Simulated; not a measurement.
**Run report: Si2H7OF, nudged elastic band (part 2 of 2)**

The same run, continued: Si2H7OF; RKS B3LYP-D4/6-31G*. It belongs to a series of runs on one base structure; here: band between the two ends.

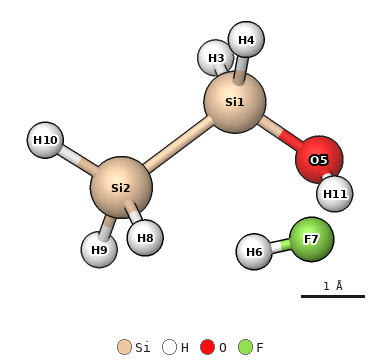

Figure 1. The starting structure (ball-and-stick view, seen at a tilt; atoms are numbered from 1 in the order of the input).

### The last band as extended XYZ, continued
```
11
Properties=species:S:1:pos:R:3:forces:R:3 image=7 energy=-20635.67228
Si   -0.4056   -1.7019    0.0366   -0.0009  -0.0033  -0.0013
Si    0.9198    2.1784   -0.1867    0.0030   0.0110   0.0025
H    -0.0831   -0.7777   -1.0675   -0.0040  -0.0054  -0.0038
H     0.2755   -3.0155   -0.0944   -0.0061  -0.0045  -0.0017
O    -2.0477   -1.8542    0.0207   -0.0074   0.0037  -0.0096
H     0.4500    1.5910    1.0901    0.0017   0.0132   0.0033
F     0.1054   -1.0653    1.4250    0.0060  -0.0057   0.0011
H     1.4672    3.5387    0.0590    0.0005   0.0056  -0.0073
H    -0.2145    2.2699   -1.1426    0.0015  -0.0038   0.0015
H     1.9822    1.3210   -0.7746    0.0007  -0.0024   0.0090
H    -2.4493   -2.4842    0.6346    0.0050  -0.0083   0.0062
11
Properties=species:S:1:pos:R:3:forces:R:3 image=8 energy=-20635.70138
Si   -0.4253   -1.7155   -0.1229    0.0123  -0.0069  -0.0029
Si    0.9343    2.1844   -0.0244   -0.0005   0.0030   0.0079
H    -0.1583   -0.9118   -1.3302   -0.0038  -0.0086  -0.0143
H     0.2833   -3.0210   -0.1214   -0.0002  -0.0001   0.0018
O    -2.0617   -1.9055   -0.0614   -0.0262   0.0128  -0.0210
H     0.6361    1.8841    1.3955    0.0118   0.0171   0.0152
F     0.1159   -0.9072    1.1637   -0.0027   0.0128  -0.0135
H     1.4265    3.5832   -0.1409   -0.0019   0.0024  -0.0172
H    -0.2972    2.0305   -0.8420   -0.0034  -0.0154   0.0138
H     1.9756    1.2584   -0.5402    0.0007  -0.0076   0.0157
H    -2.4293   -2.4793    0.6244    0.0138  -0.0096   0.0145
11
Properties=species:S:1:pos:R:3:forces:R:3 image=9 energy=-20635.72490
Si   -0.3999   -1.7220   -0.2181    0.0059  -0.0015   0.0012
Si    0.9122    2.1679    0.1009    0.0014   0.0018   0.0020
H    -0.0456   -1.0708   -1.4934    0.0015   0.0011   0.0018
H     0.2878   -3.0229   -0.0156   -0.0010  -0.0009  -0.0011
O    -2.0398   -1.8918   -0.2379   -0.0078   0.0035  -0.0050
H     0.9306    2.1210    1.5838   -0.0012  -0.0013  -0.0017
F     0.0718   -0.7777    1.0042   -0.0004   0.0001   0.0001
H     1.3008    3.5325   -0.3487   -0.0009  -0.0001   0.0002
H    -0.4507    1.8662   -0.4051   -0.0006  -0.0010  -0.0012
H     1.8816    1.1884   -0.4527   -0.0001  -0.0006  -0.0007
H    -2.4488   -2.3908    0.4826    0.0031  -0.0011   0.0044
11
Properties=species:S:1:pos:R:3:forces:R:3 image=10 energy=-20635.72210
Si   -0.3463   -1.7817   -0.1884   -0.0021  -0.0023  -0.0018
Si    0.8691    2.2117    0.1203    0.0151   0.0064  -0.0032
H     0.2123   -1.2871   -1.4610    0.0013   0.0021   0.0012
H     0.2513   -3.0677    0.2532    0.0018  -0.0002  -0.0029
O    -1.9724   -1.9143   -0.4290    0.0070   0.0024   0.0026
H     1.1981    2.0102    1.5533   -0.0047  -0.0010  -0.0052
F    -0.0150   -0.7168    0.9799   -0.0030  -0.0015  -0.0009
H     1.2894    3.5810   -0.2861   -0.0055  -0.0049   0.0008
H    -0.5927    2.0722   -0.0981    0.0017  -0.0047   0.0001
H     1.6003    1.2239   -0.7147   -0.0054   0.0031   0.0067
H    -2.4940   -2.3313    0.2708   -0.0061   0.0006   0.0026
```

The run was set up as follows.

### Input
```yaml
crystal:
  periodic: [false, false, false]
  atoms:
    - { symbol: Si, position_ang: [-0.064181, -1.093069, -0.73755] }
    - { symbol: Si, position_ang: [0.627843, 1.160752, -0.669517] }
    - { symbol: H, position_ang: [-0.300733, -1.500711, -2.145169] }
    - { symbol: H, position_ang: [1.048185, -1.917084, -0.176676] }
    - { symbol: O, position_ang: [-1.504025, -1.286798, 0.069712] }
    - { symbol: H, position_ang: [-0.137345, 0.647166, 2.036024] }
    - { symbol: F, position_ang: [-0.568148, -0.102831, 2.412227] }
    - { symbol: H, position_ang: [0.739027, 1.592583, 0.770347] }
    - { symbol: H, position_ang: [-0.353143, 2.092458, -1.288799] }
    - { symbol: H, position_ang: [1.971507, 1.395928, -1.266347] }
    - { symbol: H, position_ang: [-1.459087, -0.988294, 0.995846] }
basis:
  gaussian: { orbitals: "6-31G*" }
hamiltonian:
  xc: b3lyp
  dispersion: d4
neb:
  order_check: false
  images: 9
  f_tol: 0.03
  max_iterations: 60
  final_atoms:
    - { symbol: Si, position_ang: [-0.3463166, -1.78168643, -0.1884092] }
    - { symbol: Si, position_ang: [0.86907227, 2.21166504, 0.12028765] }
    - { symbol: H, position_ang: [0.21226004, -1.28707024, -1.46099884] }
    - { symbol: H, position_ang: [0.25126036, -3.0677458, 0.25322934] }
    - { symbol: O, position_ang: [-1.97242313, -1.91426222, -0.42900141] }
    - { symbol: H, position_ang: [1.19811945, 2.01016039, 1.55328779] }
    - { symbol: F, position_ang: [-0.01500237, -0.71681461, 0.9798586] }
    - { symbol: H, position_ang: [1.28938396, 3.58098865, -0.28612983] }
    - { symbol: H, position_ang: [-0.59274951, 2.07218201, -0.09809203] }
    - { symbol: H, position_ang: [1.60025343, 1.22394019, -0.71469835] }
    - { symbol: H, position_ang: [-2.4939579, -2.33125697, 0.27076429] }
  initial_path:
    images:
      - { positions_ang: [[-0.064181, -1.093069, -0.73755], [0.627843, 1.160752, -0.669517], [-0.300733, -1.500711, -2.145169], [1.048185, -1.917084, -0.176676], [-1.504025, -1.286798, 0.069712], [-0.137345, 0.647166, 2.036024], [-0.568148, -0.102831, 2.412227], [0.739027, 1.592583, 0.770347], [-0.353143, 2.092458, -1.288799], [1.971507, 1.395928, -1.266347], [-1.459087, -0.988294, 0.995846]] }
      - { positions_ang: [[-0.0690985, -1.08534668, -0.61947844], [0.63012749, 1.21493622, -0.60557621], [-0.2468583, -1.42975293, -2.03918403], [1.01489631, -1.93476015, -0.0680664], [-1.53954055, -1.29063713, 0.04092488], [-0.07446457, 0.58453511, 1.84723477], [-0.49085779, -0.19809552, 2.2896118], [0.83127838, 1.7661575, 0.72420989], [-0.37691972, 2.09092213, -1.23920655], [1.91508773, 1.35128776, -1.27967454], [-1.59375049, -1.0691463, 0.94930283]] }
      - { positions_ang: [[-0.07401599, -1.07762436, -0.50140688], [0.63241197, 1.26912044, -0.54163541], [-0.1929836, -1.35879486, -1.93319906], [0.98160762, -1.9524363, 0.04054321], [-1.5750561, -1.29447626, 0.01213775], [-0.01158413, 0.52190421, 1.65844554], [-0.41356757, -0.29336005, 2.16699659], [0.92352976, 1.939732, 0.67807278], [-0.40069644, 2.08938625, -1.1896141], [1.85866846, 1.30664752, -1.29300209], [-1.72841398, -1.1499986, 0.90275967]] }
      - { positions_ang: [[-0.07893349, -1.06990204, -0.38333533], [0.63469646, 1.32330467, -0.47769462], [-0.1391089, -1.28783679, -1.8272141], [0.94831894, -1.97011245, 0.14915281], [-1.61057165, -1.29831539, -0.01664937], [0.0512963, 0.45927332, 1.46965631], [-0.33627736, -0.38862457, 2.04438139], [1.01578114, 2.11330649, 0.63193568], [-0.42447316, 2.08785038, -1.14002165], [1.80224918, 1.26200728, -1.30632963], [-1.86307747, -1.2308509, 0.8562165]] }
      - { positions_ang: [[-0.08385099, -1.06217972, -0.26526377], [0.63698094, 1.37748889, -0.41375382], [-0.08523419, -1.21687872, -1.72122913], [0.91503025, -1.98778861, 0.25776242], [-1.6460872, -1.30215452, -0.0454365], [0.11417674, 0.39664243, 1.28086708], [-0.25898714, -0.48388909, 1.92176618], [1.10803252, 2.28688099, 0.58579857], [-0.44824988, 2.08631451, -1.0904292], [1.74582991, 1.21736704, -1.31965717], [-1.99774096, -1.3117032, 0.80967334]] }
      - { positions_ang: [[-0.08876849, -1.0544574, -0.14719221], [0.63926543, 1.43167311, -0.34981303], [-0.03135949, -1.14592065, -1.61524416], [0.88174156, -2.00546476, 0.36637202], [-1.68160275, -1.30599365, -0.07422362], [0.17705717, 0.33401154, 1.09207785], [-0.18169693, -0.57915361, 1.79915098], [1.2002839, 2.46045549, 0.53966146], [-0.4720266, 2.08477863, -1.04083675], [1.68941064, 1.17272679, -1.33298472], [-2.13240444, -1.3925555, 0.76313017]] }
      - { positions_ang: [[-0.14027811, -1.1999032, -0.15543561], [0.68522679, 1.58767149, -0.25579289], [0.01736441, -1.17415057, -1.5843951], [0.75564532, -2.21792097, 0.34374348], [-1.73976683, -1.42764736, -0.14517918], [0.38126963, 0.66924131, 1.18431984], [-0.14835801, -0.60668581, 1.6352925], [1.21810391, 2.68456212, 0.3745032], [-0.49617118, 2.08225931, -0.8522878], [1.6715792, 1.18296947, -1.20932744], [-2.20471514, -1.58029579, 0.664657]] }
      - { positions_ang: [[-0.19178773, -1.34534901, -0.16367901], [0.73118816, 1.74366988, -0.16177276], [0.06608832, -1.20238049, -1.55354603], [0.62954908, -2.43037717, 0.32111495], [-1.7979309, -1.54930108, -0.21613474], [0.58548208, 1.00447108, 1.27656183], [-0.1150191, -0.63421801, 1.47143403], [1.23592393, 2.90866875, 0.20934494], [-0.52031576, 2.07973998, -0.66373886], [1.65374776, 1.19321215, -1.08567017], [-2.27702583, -1.76803609, 0.56618382]] }
      - { positions_ang: [[-0.24329736, -1.49079482, -0.17192241], [0.77714953, 1.89966827, -0.06775262], [0.11481223, -1.2306104, -1.52269697], [0.50345284, -2.64283338, 0.29848641], [-1.85609498, -1.67095479, -0.28709029], [0.78969454, 1.33970085, 1.36880381], [-0.08168019, -0.66175021, 1.30757555], [1.25374394, 3.13277538, 0.04418668], [-0.54446034, 2.07722066, -0.47518991], [1.63591631, 1.20345483, -0.9620129], [-2.34933652, -1.95577638, 0.46771064]] }
      - { positions_ang: [[-0.29480698, -1.63624062, -0.18016581], [0.8231109, 2.05566665, 0.02626751], [0.16353614, -1.25884032, -1.4918479], [0.3773566, -2.85528959, 0.27585787], [-1.91425905, -1.79260851, -0.35804585], [0.99390699, 1.67493062, 1.4610458], [-0.04834128, -0.68928241, 1.14371708], [1.27156395, 3.35688202, -0.12097158], [-0.56860493, 2.07470134, -0.28664097], [1.61808487, 1.21369751, -0.83835563], [-2.42164721, -2.14351668, 0.36923747]] }
      - { positions_ang: [[-0.3463166, -1.78168643, -0.1884092], [0.86907227, 2.21166504, 0.12028765], [0.21226004, -1.28707024, -1.46099884], [0.25126036, -3.0677458, 0.25322934], [-1.97242313, -1.91426222, -0.42900141], [1.19811945, 2.01016039, 1.55328779], [-0.01500237, -0.71681461, 0.9798586], [1.28938396, 3.58098865, -0.28612983], [-0.59274951, 2.07218201, -0.09809203], [1.60025343, 1.22394019, -0.71469835], [-2.4939579, -2.33125697, 0.27076429]] }
```

Command:
```bash
dft run input.yaml --threads 2 --pin off --max-ram 3072MiB --backend cpu --events-out ev --progress --plain --runs-dir out
```

### Results in brief

```tsv
quantity	value
outcome	converged
highest image above the start	1.432 eV
highest image above the end	3.112 eV
hardware	2 threads of Arm Neoverse V1, 24 GiB of memory available, shared host
wall time	6.1 min (CPU time 12 min)
peak memory	0.18 GiB
```

### Remarks

Whether the highest image is a saddle point, and of what order, was not checked.
